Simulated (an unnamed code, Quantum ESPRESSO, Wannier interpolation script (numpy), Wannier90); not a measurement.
# 2H NiCl2 monolayer: Hall conductivities by two programs, part 2 of 2

The same cell of 2H NiCl2 monolayer goes through two programs. Which numbers are robust?

unnamed code, and Quantum ESPRESSO with Wannier90; PBE with U = 3 eV on Ni, plane waves, spinors with spin–orbit coupling; Wannier interpolation.

So far. Step 7 (Interpolation on dense meshes): On the meshes from coarse to fine the spin Hall component z:xy at 100 K reads -0.002, -0.002 and -0.002 (hbar/e) e²/h. The value is small.

## 8. SCF on spinors, Quantum ESPRESSO

Level of this step: PBE+U plane-wave DFT on spinors with spin-orbit coupling, PseudoDojo norm-conserving fully relativistic potentials (Quantum ESPRESSO).

The second program starts from the same cell and the same pattern of moments (typed as fractions of the valence charge, somewhat larger).

Starting order: parallel moments, majority spin along (0.00, 0.00, 1.00).

The input, scf.in:

```
&control
  calculation = 'scf', prefix = 'w', outdir = './tmp', pseudo_dir = './pseudo'
/
&system
  ibrav = 0, nat = 3, ntyp = 2
  ecutwfc = 83
  occupations = 'smearing', smearing = 'fd', degauss = 0.003675
  nbnd = 39
  noncolin = .true., lspinorb = .true.
  starting_magnetization(1) = 0.167, angle1(1) = 0.0000, angle2(1) = 0.0000
/
&electrons
  conv_thr = 1e-09, mixing_beta = 0.4, mixing_mode = 'plain', electron_maxstep = 100
/
CELL_PARAMETERS angstrom
 3.38767017 -0.00000000 0.00000000
 -1.69383509 2.93380843 0.00000000
 0.00000000 0.00000000 15.93000000
ATOMIC_SPECIES
 Ni 1.0 Ni.upf
 Cl 1.0 Cl.upf
ATOMIC_POSITIONS crystal
 Ni 0.00000000 -0.00000000 0.50000000
 Cl 0.33333333 0.66666667 0.59432613
 Cl 0.33333333 0.66666667 0.40567387
K_POINTS automatic
 7 7 1 0 0 0
HUBBARD ortho-atomic
 U Ni-3d 3.0
```

Run with:

```bash
$ OMP_NUM_THREADS=1 mpirun -n 4 pw.x -nk 4 -in scf.in > scf.out
```

Output:

```text
[excerpt: banner, timings and solver notes left out]
Program PWSCF v.7.5 starts
     bravais-lattice index     =            0
     lattice parameter (alat)  =       6.4018  a.u.
     unit-cell volume          =    1068.4280 (a.u.)^3
     number of atoms/cell      =            3
     number of atomic types    =            2
     number of electrons       =        32.00
     number of Kohn-Sham states=           39
[...]
Note: The following floating-point exceptions are signalling: IEEE_UNDERFLOW_FLAG
Note: The following floating-point exceptions are signalling: IEEE_UNDERFLOW_FLAG
Note: The following floating-point exceptions are signalling: IEEE_UNDERFLOW_FLAG
Note: The following floating-point exceptions are signalling: IEEE_UNDERFLOW_FLAG
Note: The following floating-point exceptions are signalling: IEEE_UNDERFLOW_FLAG
Note: The following floating-point exceptions are signalling: IEEE_UNDERFLOW_FLAG
[key lines of the parts left out:]
total magnetization       =    -0.00    -0.00     1.99 Bohr mag/cell
!    total energy              =    -401.14815603 Ry
the Fermi energy is    -1.8483 ev
convergence has been achieved in  60 iterations
```

This step gave:

- Fermi energy: -1.848 eV
- magnetization: 0, 0, 1.99 μB
- absolute magnetization: 2.07 μB

The run ends ferromagnetic, in the typed pattern.

## 9. Non-self-consistent run

This interface needs every point of a uniform mesh, without symmetry, and many empty states for the outer window.

The input, nscf.in:

```
&control
  calculation = 'nscf', prefix = 'w', outdir = './tmp', pseudo_dir = './pseudo', verbosity = 'low'
/
&system
  ibrav = 0, nat = 3, ntyp = 2
  ecutwfc = 83
  occupations = 'smearing', smearing = 'fd', degauss = 0.003675
  nbnd = 102
  noncolin = .true., lspinorb = .true.
  starting_magnetization(1) = 0.167, angle1(1) = 0.0000, angle2(1) = 0.0000
  nosym = .true., noinv = .true.
/
&electrons
  conv_thr = 1e-09, mixing_beta = 0.4, mixing_mode = 'plain', electron_maxstep = 100, diago_full_acc = .true.
/
CELL_PARAMETERS angstrom
 3.38767017 -0.00000000 0.00000000
 -1.69383509 2.93380843 0.00000000
 0.00000000 0.00000000 15.93000000
ATOMIC_SPECIES
 Ni 1.0 Ni.upf
 Cl 1.0 Cl.upf
ATOMIC_POSITIONS crystal
 Ni 0.00000000 -0.00000000 0.50000000
 Cl 0.33333333 0.66666667 0.59432613
 Cl 0.33333333 0.66666667 0.40567387
K_POINTS crystal
25
 0.0000000000 0.0000000000 0.0000000000 0.04000000
 0.0000000000 0.2000000000 0.0000000000 0.04000000
 0.0000000000 0.4000000000 0.0000000000 0.04000000
 ... (the rest of the uniform mesh)
HUBBARD ortho-atomic
 U Ni-3d 3.0
```

Run with:

```bash
$ OMP_NUM_THREADS=1 mpirun -n 4 pw.x -nk 4 -in nscf.in > nscf.out
```

Output:

```text
[excerpt: banner, timings and solver notes left out]
[banner, memory and clock lines left out]
     bravais-lattice index     =            0
     lattice parameter (alat)  =       6.4018  a.u.
     unit-cell volume          =    1068.4280 (a.u.)^3
     number of atoms/cell      =            3
     number of atomic types    =            2
     number of electrons       =        32.00
     number of Kohn-Sham states=          102
     kinetic-energy cutoff     =      83.0000  Ry
     charge density cutoff     =     332.0000  Ry
[...]
Hubbard U routines
Note: The following floating-point exceptions are signalling: IEEE_UNDERFLOW_FLAG
Note: The following floating-point exceptions are signalling: IEEE_UNDERFLOW_FLAG
Note: The following floating-point exceptions are signalling: IEEE_UNDERFLOW_FLAG
Note: The following floating-point exceptions are signalling: IEEE_UNDERFLOW_FLAG
Note: The following floating-point exceptions are signalling: IEEE_UNDERFLOW_FLAG
Note: The following floating-point exceptions are signalling: IEEE_UNDERFLOW_FLAG
Note: The following floating-point exceptions are signalling: IEEE_UNDERFLOW_FLAG
[key lines of the parts left out:]
the Fermi energy is    -1.8221 ev
```

## 10. Overlaps, projections and spin matrices

Overlaps between neighbouring points give spreads and the position operator; the spin matrices serve the spin current.

The input, pw2wan.in:

```
&inputpp
  outdir = './tmp', prefix = 'w', seedname = 'w'
  write_mmn = .true., write_amn = .true., write_spn = .true., spn_formatted = .true.
/
```

Run with:

```bash
$ OMP_NUM_THREADS=1 mpirun -n 4 pw2wannier90.x -in pw2wan.in > pw2wannier90.out
```

Output:

```text
[excerpt: banner, timings and solver notes left out]
[banner, memory and clock lines left out]
     Reading nscf_save data
     ./tmp/w.save/
     IMPORTANT: XC functional enforced from input :
     Exchange-correlation= PBE
                           (   1   4   3   4   0   0   0)
     Any further DFT definition will be discarded
     Please, verify this is what you really want
     Reading collected, re-writing distributed wavefunctions
      Spin CASE ( non-collinear )
  Wannier mode is: standalone
  -----------------
  *** Reading nnkp
  -----------------
[...]
0.000000    0.000000    2.351173  2  1  1    1.000000
[... cut ...]
  *** Compute  A projections
  Number of local k points =       25
  AMN calculated
  ---------------
  *** Compute  M
  ---------------
  Number of local k points =       25
  MMN calculated
  ------------------
  *** Compute  Spin
  ------------------
  Number of local k points =       25
  SPIN calculated
  *** Orbital terms are not computed
  *** SHC terms are not computed
  ----------------
  *** Write bands
  ----------------
  *** Plot info is not printed
  *** Parity info is not printed
  ------------
  *** Stop pp
  ------------
     Internal routines:
     Internal routines:
```

## 11. Wannier90

The subspace is chosen for smoothness across the zone with the frozen states kept; with no localisation steps the functions are the projections of the trial orbitals on that subspace.

The input, w.win:

```
num_wann = 28
num_bands = 94
exclude_bands = 1-8
dis_win_max = 19.95
dis_froz_max = 1.7
dis_num_iter = 40
dis_conv_tol = 1e-7
dis_mix_ratio = 0.8
num_iter = 0
conv_tol = 1e-6
conv_window = 4
num_print_cycles = 50
guiding_centres = true
spinors = true
spn_formatted = true
write_u_matrices = true
begin projections
f=0.000000,-0.000000,0.500000:s;d
f=0.333333,0.666667,0.594326:s;p
f=0.333333,0.666667,0.405674:s;p
end projections
begin unit_cell_cart
ang
 3.38767017 -0.00000000 0.00000000
 -1.69383509 2.93380843 0.00000000
 0.00000000 0.00000000 15.93000000
end unit_cell_cart
begin atoms_frac
Ni 0.00000000 -0.00000000 0.50000000
Cl 0.33333333 0.66666667 0.59432613
Cl 0.33333333 0.66666667 0.40567387
end atoms_frac
mp_grid = 5 5 1
begin kpoints
 0.0000000000 0.0000000000 0.0000000000
 0.0000000000 0.2000000000 0.0000000000
 0.0000000000 0.4000000000 0.0000000000
 ... (the rest of the uniform mesh)
end kpoints
```

Run with:

```bash
$ OMP_NUM_THREADS=1 mpirun -n 4 wannier90.x w > wannier90.out
```

Output:

```text
[excerpt: banners, tables of k-points and intermediate centres left out]
                                    SYSTEM
                                    ------
                              Lattice Vectors (Ang)
                    a_1     3.387670  -0.000000   0.000000
                    a_2    -1.693835   2.933808   0.000000
                    a_3     0.000000   0.000000  15.930000
                   Unit Cell Volume:     158.32469  (Ang^3)
                        Reciprocal-Space Vectors (Ang^-1)
                    b_1     1.854722   1.070824  -0.000000
[...]
 All done: wannier90 exiting
```

This step gave:

```yaml
gauge_invariant_spread: 19.77 Å²
diagonal_spread: 0.009573 Å²
off_diagonal_spread: 7.388 Å²
total_spread: 27.17 Å²
```

Interpolated by postw90 (geninterp) along a path through the zone, the model misses the run's bands near the Fermi energy by 3.5 meV r.m.s. (13 meV at most).

## 12. Berry-phase sums

The same sums are made on Wannier90's model.

A script takes Wannier90's subspace and gauge as they are, with no iterations of its own, and reads the exact spin matrices. Pairs of states closer than 0.02 eV are damped in the spin and orbital sums (the key broadening serves the optics alone). Meshes are rounded to multiples of the Wannier mesh, and the results are averaged over the point group, which imposes its zeros and equalities. The cell holds 15.9 Å along the normal, vacuum included. Logs give S/cm of that cell; tables and results give the sheet's conductance, and components with a current or field along the normal have no meaning. The axis is that of the majority spin, which the programs print as a positive magnetization.

The input, berry.in:

```
seed = w
model = wannier90
reduce_mesh = true
fermi_energy = -1.81864
temperature = 100
threads = 4
moments = -0.000 -0.000 1.535  -0.000 0.000 0.190  0.000 -0.000 0.190
meshes = 55 55 1  120 120 1  180 180 1
outer_window = -17.79 19.95
frozen_window = -17.79 1.7
broadening = 0.1
plane = -0.5 -0.5 -0.0  1 0 0  0 1 0
plane_points = 61
```

Run with:

```bash
$ python berry.py berry.in
```

Output:

```text
Wannier interpolation of Berry-phase quantities

 bands 94, functions 28, k-points 25 (5 5 1), neighbours 8
 states in the outer window: 76 to 92; frozen: 26 to 26
 subspace: Omega_I = 19.7681 A^2 [...]; least singular value of the projections 4.84e-01; [...]; share on the trial orbitals 0.9803
 total spread 27.1656 A^2
   n      centre (A)                     spread (A^2)
   1    0.0000    0.0000    7.9650     1.7336
   2    0.0000    0.0000    7.9650     1.8121
   3    0.0000    0.0000    7.9650     0.4619
   4    0.0000    0.0000    7.9650     0.4829
   5    0.0000   -0.0035    7.9650     0.4411
   6    0.0000   -0.0034    7.9650     0.5022
[...]
sums are averaged over 12 operations of the point group (6 with time reversal)
 model ready after 1 s

 anomalous Hall conductivity at the Fermi level (S/cm)
   mesh            T = 0: yz          zx          xy    |  T: yz          zx          xy       seconds   points summed
   55   55    1          0.0         0.0         0.0  |         0.0         0.0         0.0       1.2      3025
  120  120    1          0.0         0.0         0.0  |         0.0         0.0         0.0       1.1      2725
  180  180    1          0.0         0.0         0.0  |         0.0         0.0         0.0       2.2      5875
 mesh 55 55 1: spin Hall z:xy x:yz y:zx      -0.2      -2.2      -1.8; orbital      -4.2     -29.6     -36.0; Nernst   0.000   0.000   0.000
 mesh 120 120 1: spin Hall z:xy x:yz y:zx      -0.2      -2.2      -1.8; orbital      -4.2     -29.6     -36.0; Nernst   0.000   0.000   0.000
 mesh 180 180 1: spin Hall z:xy x:yz y:zx      -0.2      -2.2      -1.8; orbital      -4.2     -29.6     -36.0; Nernst   0.000   0.000   0.000
 largest part removed by the averaging on the shifted mesh 55 55 1 (noise of model and mesh): ahc 0, shc 0, ohc 0

 at the Fermi level, T = 100 K: states below 24.000, density of states 0.000 /eV a cell
[...]
plasma energies xx yy zz (eV):    0.000    0.000    0.000
 spin moment of the model (muB):    0.000    0.000    1.989
 orbital moment about the atoms (muB):   0.0000   0.0000   0.0288
 spin Hall conductivity ((hbar/e) S/cm); rows current, columns field
   x         0.0        0.0        0.0
             0.0        0.0       -2.2
             0.0        1.8        0.0
   y         0.0        0.0        2.2
             0.0        0.0        0.0
            -1.8        0.0        0.0
   z         0.0       -0.2        0.0
             0.2        0.0        0.0
             0.0        0.0        0.0
 orbital (atom-centred) Hall conductivity ((hbar/e) S/cm); rows current, columns field
   x         0.0        0.0        0.0
             0.0        0.0      -29.6
             0.0       36.0        0.0
   y         0.0        0.0       29.6
             0.0        0.0        0.0
           -36.0        0.0        0.0
   z         0.0       -4.2        0.0
             4.2        0.0        0.0
             0.0        0.0        0.0
[...]
curvature map on 61 x 61 points: largest |Omega| x y z (A^2)        0.0        0.0        0.7

 done after 7 s
```

It took 7.4 s on 4 threads; peak memory 0.2 GiB; 20 s of CPU time.

The model follows the run's bands within 2.01 eV of the Fermi energy to 3.5 meV r.m.s. and 13 meV at worst, inside the 50 and 400 meV that were set as limits.

On the meshes from coarse to fine the Hall conductance at 100 K reads 0.000, 0.000 and 0.000 e²/h. The value is small.

On the meshes from coarse to fine the spin Hall component z:xy at 100 K reads -0.001, -0.001 and -0.001 (hbar/e) e²/h. The value is small.

## 13. Side by side

Potentials: norm-conserving in the unnamed code, norm-conserving in Quantum ESPRESSO (the same PseudoDojo files). Cutoffs 1070 and 1129.3 eV, self-consistent meshes 7×7×1 and 7×7×1, smearing 0.05 and 0.05 eV. U acts on each program's own orbitals.

```tsv
quantity	unnamed code	Quantum ESPRESSO
Hall conductivity, xy (e²/h)	0	0
Nernst conductivity, xy (nA/K)	0	0
spin Hall conductivity ((hbar/e) e²/h)	-0.002	-0.001
miss along the path near the Fermi energy, r.m.s. (eV)	0.003606	0.0035
```

The runs together. The anomalous Hall conductivity by shift of the Fermi energy, zero at the neutral filling:

```tsv
shift of the Fermi energy (eV)	unnamed code (e²/h)	Quantum ESPRESSO (e²/h)
-1.50	0.023	0.516
-1.25	-1.17	-1.52
-1.00	-0.221	-0.023
-0.75	0.024	0.023
-0.50	0.082	0.036
-0.25	0	0
0.00	0	0
0.25	0	0
0.50	-0.004	-0.018
0.75	0.777	0.693
1.00	0.431	0.546
1.25	0	0
```

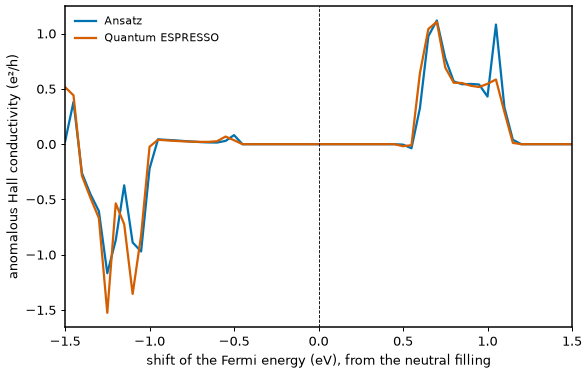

Anomalous Hall conductivity, plotted against shift of the Fermi energy.

## 14. What came out

```json
{"Hall conductivity, xy, the unnamed code": "0 e²/h", "Hall conductivity, xy, Quantum ESPRESSO": "0 e²/h", "spin Hall conductivity, the unnamed code": "-0.002 (hbar/e) e²/h", "spin Hall conductivity, Quantum ESPRESSO": "-0.001 (hbar/e) e²/h", "direct gap between filled and empty bands": "open", "Chern numbers of the planes": "0"}
```

What this shows: At the Fermi energy the Hall values are small in both programs, 0 and 0. All planes carry Chern number 0, so the filled bands give no quantised Hall current. At the Fermi energy the spin Hall values are small in both programs, -0.002 and -0.001. Both models are summed by one script on like meshes, so this tests the states and the Wannier functions, not the sum. The spin operators differ too: projected for the unnamed code, exact for Quantum ESPRESSO. The self-consistent runs give net moments of 1.98 and 1.99 μB a cell. In the results only the spin Hall component with the spin along the moments is given; where spin–orbit splittings are small, it also hangs on the damping of close pairs (0.02 eV here). Only the intrinsic part is computed; wherever there are carriers, scattering adds side-jump and skew parts of either sign. The typed magnetic state was kept; it was not shown to be the lowest, and a real sample may order otherwise.

[Logs and program files are shortened in this print: banners, set-up blocks, solver, clock and traceback lines can be left out without a mark of their own.]

[Logs are printed without paths, hosts, clocks, repeated set-up lines and the standing remarks that a program may print on its own settings, such as how far it seeks lower states.]

[Hosts, paths, dates, database ids (printed as entryN), source tags and the programs' standing remarks are cut or masked in the printed files.]

[Where a cell is said to come from a database of computed structures, the database is the Materials Project.]

[Lattice constants of own cells that a recipe calls measured were typed without a cited source.]
